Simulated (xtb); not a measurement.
# Calculation of the molecule and its ions, with input and output: C₃H₇NSi

System: C₃H₇NSi, SMILES CC1=C([SiH3])N1.
Method: GFN1-xTB (xtb 6.7.1).

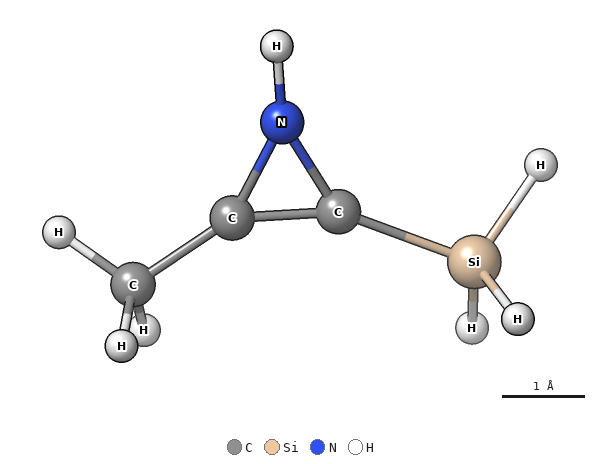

**Figure 1.** The input geometry (ball-and-stick view, seen at a tilt).

## Input file
```python
import subprocess
from rdkit import Chem
from rdkit.Chem import AllChem

m = Chem.AddHs(Chem.MolFromSmiles("CC1=C([SiH3])N1"))
AllChem.EmbedMolecule(m, randomSeed=363)
Chem.MolToXYZFile(m, "mol.xyz")
run = subprocess.run(["xtb", "mol.xyz", "--uhf", "0", "--vipea", "--wbo", "--json"], capture_output=True, text=True)
print(run.stdout)
```

## File mol.xyz
```
12

C     -2.049036   -0.565504    0.063036
C     -0.839656    0.302864   -0.051867
C      0.474782    0.357598   -0.040702
Si     2.175893   -0.355805    0.093755
N     -0.250124    1.575152   -0.237911
H     -2.307716   -0.743296    1.147376
H     -1.820520   -1.558019   -0.399542
H     -2.928184   -0.104838   -0.453289
H      2.264560   -1.702095   -0.455577
H      3.065486    0.480609   -0.758843
H      2.555786   -0.286235    1.489710
H     -0.341269    2.599569   -0.396146
```

Machine: 1 thread of Intel Xeon (Granite Rapids), 176 GiB of memory available, shared host.

Command:
```bash
python run_xtb.py
```

## Output
```
* xtb version 6.7.1
   ID    Z sym.   atoms
    1    6 C      1-3
    2   14 Si     4
    3    7 N      5
    4    1 H      6-12

           -------------------------------------------------
          |                Calculation Setup                |
           -------------------------------------------------

          program call               : xtb mol.xyz --uhf 0 --vipea --wbo --json
          coordinate file            : mol.xyz
          omp threads                :                     1

           -------------------------------------------------
          |                 G F N 1 - x T B                 |
           -------------------------------------------------

      * Hamiltonian:
        H0-scaling (s, p, d)           1.850000    2.250000    2.000000
        zeta-weighting                 0.000000
      * Dispersion:
        s8                             2.400000
        a1                             0.630000
        a2                             5.000000
        s9                             0.000000
      * Repulsion:
        kExp                           1.500000
        rExp                           1.000000
      * Coulomb:
        alpha                          2.000000
        third order                    atomic
        anisotropic                    false
      * Halogen bond correction:
        rad-scale                      1.300000
        damping                        0.440000

          ...................................................
          :                      SETUP                      :
          :.................................................:
          :  # basis functions                  40          :
          :  # atomic orbitals                  39          :
          :  # shells                           25          :
          :  # electrons                        28          :
          :  # halogen bonds                     0          :
          :  max. iterations                   250          :
          :  Hamiltonian                  GFN1-xTB          :
          :  restarted?                      false          :
          :  GBSA solvation                  false          :
          :  PC potential                    false          :
          :  electronic temp.          300.0000000     K    :
          :  accuracy                    1.0000000          :
          :  -> integral cutoff          0.2500000E+02      :
          :  -> integral neglect         0.1000000E-07      :
          :  -> SCF convergence          0.1000000E-05 Eh   :
          :  -> wf. convergence          0.2000000E-04 e    :
          :  Broyden damping             0.4000000          :
          :  net charge                          0          :
          :  unpaired electrons                  0          :
          ...................................................

 iter      E             dE          RMSdq      gap      omega  full diag
   1    -15.1329598 -0.151330E+02  0.803E+00    1.83       0.0  T
   2    -15.1638189 -0.308591E-01  0.506E+00    1.31       1.0  T
   3    -15.1121674  0.516515E-01  0.338E+00    1.79       1.0  T
   4    -15.2010774 -0.889099E-01  0.642E-01    1.52       1.0  T
   5    -15.2045235 -0.344614E-02  0.182E-01    1.33       1.0  T
   6    -15.2047121 -0.188595E-03  0.381E-02    1.30       1.0  T
   7    -15.2047328 -0.206841E-04  0.229E-02    1.31       1.3  T
   8    -15.2047358 -0.302566E-05  0.678E-03    1.31       4.3  T
   9    -15.2047362 -0.427676E-06  0.383E-03    1.31       7.5  T
  10    -15.2047364 -0.136534E-06  0.571E-04    1.31      50.6  T
  11    -15.2047364 -0.323617E-08  0.388E-05    1.31     744.4  T
  12    -15.2047364 -0.107949E-10  0.875E-06    1.31    3298.8  T

   *** convergence criteria satisfied after 12 iterations ***

         #    Occupation            Energy/Eh            Energy/eV
      -------------------------------------------------------------
         1        2.0000           -0.7500032             -20.4086
       ...           ...                  ...                  ...
         8        2.0000           -0.5130065             -13.9596
         9        2.0000           -0.4918258             -13.3833
        10        2.0000           -0.4824840             -13.1291
        11        2.0000           -0.4627119             -12.5910
        12        2.0000           -0.4537670             -12.3476
        13        2.0000           -0.4433605             -12.0645
        14        2.0000           -0.3199046              -8.7050 (HOMO)
        15                         -0.2718574              -7.3976 (LUMO)
        16                         -0.1891334              -5.1466
        17                         -0.1764914              -4.8026
        18                         -0.1549714              -4.2170
        19                         -0.1450890              -3.9481
       ...                                ...                  ...
        39                          1.3757264              37.4354
      -------------------------------------------------------------
                  HL-Gap            0.0480472 Eh            1.3074 eV
             Fermi-level           -0.2958810 Eh           -8.0513 eV

 SCC (total)                   0 d,  0 h,  0 min,  0.011 sec
 SCC setup                      ...        0 min,  0.000 sec (  1.463%)
 Dispersion                     ...        0 min,  0.000 sec (  0.537%)
 classical contributions        ...        0 min,  0.000 sec (  0.171%)
 integral evaluation            ...        0 min,  0.003 sec ( 24.680%)
 iterations                     ...        0 min,  0.003 sec ( 30.661%)
 molecular gradient             ...        0 min,  0.005 sec ( 41.164%)
 printout                       ...        0 min,  0.000 sec (  1.214%)

         :::::::::::::::::::::::::::::::::::::::::::::::::::::
         ::                     SUMMARY                     ::
         :::::::::::::::::::::::::::::::::::::::::::::::::::::
         :: total energy             -15.019964804170 Eh    ::
         :: gradient norm              0.136319838940 Eh/a0 ::
         :: HOMO-LUMO gap              1.307430509174 eV    ::
         ::.................................................::
         :: SCC energy               -15.204736374161 Eh    ::
         :: -> electrostatic           0.025376692069 Eh    ::
         :: repulsion energy           0.188659522050 Eh    ::
         :: dispersion energy         -0.003887952060 Eh    ::
         :: halogen bond corr.         0.000000000000 Eh    ::
         :: add. restraining           0.000000000000 Eh    ::
         :: total charge               0.000000000000 e     ::
         :::::::::::::::::::::::::::::::::::::::::::::::::::::

           -------------------------------------------------
          |        vertical delta SCC IP calculation        |
           -------------------------------------------------

 iter      E             dE          RMSdq      gap      omega  full diag
   1    -14.7037370 -0.147037E+02  0.195E+00    1.31       0.0  T
   2    -14.7536334 -0.498964E-01  0.795E-01    2.12       1.0  T
   3    -14.7563540 -0.272063E-02  0.553E-01    1.98       1.0  T
   4    -14.7566637 -0.309701E-03  0.306E-01    2.03       1.0  T
   5    -14.7566936 -0.298847E-04  0.932E-02    2.02       1.0  T
   6    -14.7567109 -0.172906E-04  0.272E-02    2.01       1.1  T
   7    -14.7567148 -0.391931E-05  0.115E-02    2.02       2.5  T
   8    -14.7567159 -0.106269E-05  0.208E-03    2.02      13.9  T
   9    -14.7567159 -0.137189E-07  0.245E-04    2.02     118.0  T
  10    -14.7567159 -0.384931E-09  0.969E-05    2.02     297.8  T
  11    -14.7567159 -0.729834E-10  0.235E-05    2.02    1230.1  T
     SCC iter.                  ...        0 min,  0.003 sec
     gradient                   ...        0 min,  0.005 sec
------------------------------------------------------------------------
empirical IP shift (eV):    4.8455
delta SCC IP (eV):    7.3458
------------------------------------------------------------------------
           -------------------------------------------------
          |        vertical delta SCC EA calculation        |
           -------------------------------------------------

 iter      E             dE          RMSdq      gap      omega  full diag
   1    -15.2157611 -0.152158E+02  0.290E+00    2.95       0.0  T
   2    -15.3502154 -0.134454E+00  0.163E+00    1.14       1.0  T
   3    -15.3581852 -0.796978E-02  0.111E+00    1.59       1.0  T
   4    -15.3606659 -0.248070E-02  0.721E-01    1.23       1.0  T
   5    -15.3616065 -0.940546E-03  0.322E-01    1.30       1.0  T
   6    -15.3616772 -0.707861E-04  0.186E-01    1.24       1.0  T
   7    -15.3616995 -0.222606E-04  0.575E-02    1.24       1.0  T
   8    -15.3617132 -0.136974E-04  0.147E-02    1.25       2.0  T
   9    -15.3617137 -0.545040E-06  0.542E-03    1.24       5.3  T
  10    -15.3617139 -0.121334E-06  0.233E-03    1.24      12.4  T
  11    -15.3617139 -0.181238E-07  0.214E-04    1.24     135.1  T
  12    -15.3617139 -0.185629E-09  0.544E-05    1.24     530.3  T
  13    -15.3617139 -0.288622E-10  0.193E-05    1.24    1498.5  T
     SCC iter.                  ...        0 min,  0.003 sec
     gradient                   ...        0 min,  0.005 sec
------------------------------------------------------------------------
empirical EA shift (eV):    4.8455
delta SCC EA (eV):   -0.5739
------------------------------------------------------------------------
           -------------------------------------------------
          |                Property Printout                |
           -------------------------------------------------

    * Orbital Energies and Occupations

         #    Occupation            Energy/Eh            Energy/eV
      -------------------------------------------------------------
         1        2.0000           -0.5368140             -14.6075
       ...           ...                  ...                  ...
         3        2.0000           -0.4264187             -11.6034
         4        2.0000           -0.4121491             -11.2151
         5        2.0000           -0.3670311              -9.9874
         6        2.0000           -0.3636349              -9.8950
         7        2.0000           -0.3587791              -9.7629
         8        2.0000           -0.3102386              -8.4420
         9        2.0000           -0.2985305              -8.1234
        10        2.0000           -0.2929071              -7.9704
        11        2.0000           -0.2675803              -7.2812
        12        2.0000           -0.2590912              -7.0502
        13        2.0000           -0.2362035              -6.4274
        14        2.0000           -0.1052232              -2.8633
        15        1.0000           -0.0471939              -1.2842 (HOMO)
        16                         -0.0014697              -0.0400 (LUMO)
        17                          0.0111509               0.3034
        18                          0.0213118               0.5799
        19                          0.0494864               1.3466
        20                          0.0803531               2.1865
        21                          0.0865395               2.3549
        22                          0.0887774               2.4158
        23                          0.0958875               2.6092
        24                          0.1191230               3.2415
        25                          0.1221123               3.3228
        26                          0.1343063               3.6547
       ...                                ...                  ...
        39                          1.5570801              42.3703
      -------------------------------------------------------------
                  HL-Gap            0.0457242 Eh            1.2442 eV
             Fermi-level           -0.0502702 Eh           -1.3679 eV

  Mulliken/CM5 charges         n(s)   n(p)   n(d)
     1C    -0.06065 -0.19109   1.006  3.054  0.000
     2C    -0.02863  0.02289   0.970  3.059  0.000
     3C    -0.05834  0.03421   1.014  3.045  0.000
     4Si   -0.21937 -0.50941   1.227  2.303  0.690
     5N    -0.50604 -0.80382   1.370  4.136  0.000
     6H    -0.02053  0.02699   1.021  0.000  0.000
     7H    -0.00608  0.04295   1.006  0.000  0.000
     8H    -0.01504  0.03382   1.015  0.000  0.000
     9H    -0.08624 -0.00003   1.086  0.000  0.000
    10H    -0.09158 -0.01158   1.092  0.000  0.000
    11H    -0.09089 -0.00259   1.091  0.000  0.000
    12H     0.18340  0.35768   0.817  0.000  0.000

Wiberg/Mayer (AO) data.
largest (>0.10) Wiberg bond orders for each atom

 ---------------------------------------------------------------------------
     #   Z sym  total        # sym  WBO       # sym  WBO       # sym  WBO
 ---------------------------------------------------------------------------
     1   6 C    3.992 --     2 C    1.019     8 H    0.985     7 H    0.980
                             6 H    0.971
     2   6 C    3.539 --     3 C    1.301     1 C    1.019     5 N    0.972
                             4 Si   0.157
     3   6 C    3.789 --     4 Si   1.529     2 C    1.301     5 N    0.847
     4  14 Si   4.665 --     3 C    1.529    10 H    0.952     9 H    0.950
                            11 H    0.939     2 C    0.157     5 N    0.118
     5   7 N    2.889 --     2 C    0.972    12 H    0.907     3 C    0.847
                             4 Si   0.118
     6   1 H    1.028 --     1 C    0.971
     7   1 H    1.020 --     1 C    0.980
     8   1 H    1.017 --     1 C    0.985
     9   1 H    0.992 --     4 Si   0.950
    10   1 H    0.991 --     4 Si   0.952
    11   1 H    0.993 --     4 Si   0.939
    12   1 H    0.969 --     5 N    0.907
 ---------------------------------------------------------------------------

Topologies differ in total number of bonds
Writing topology from bond orders to xtbtopo.mol

 dipole moment from electron density (au)
     X       Y       Z
  -1.5171  -0.1944   0.1189  total (Debye):    3.899

           -------------------------------------------------
          | TOTAL ENERGY              -15.176942316756 Eh   |
          | GRADIENT NORM               0.234445282937 Eh/α |
          | HOMO-LUMO GAP               1.244219407189 eV   |
           -------------------------------------------------

------------------------------------------------------------------------
------------------------------------------------------------------------
 total:
 *  cpu-time:     0 d,  0 h,  0 min,  0.039 sec
 * ratio c/w:     0.986 speedup
 SCF:
 *  cpu-time:     0 d,  0 h,  0 min,  0.032 sec
 * ratio c/w:     0.986 speedup
```

## Key numbers

- outcome: converged
- electrons treated: 28
- total energy: −15.019965 hartree
- dispersion energy: −0.003888 hartree
- basis functions: 40
- peak memory: 0.077 GiB
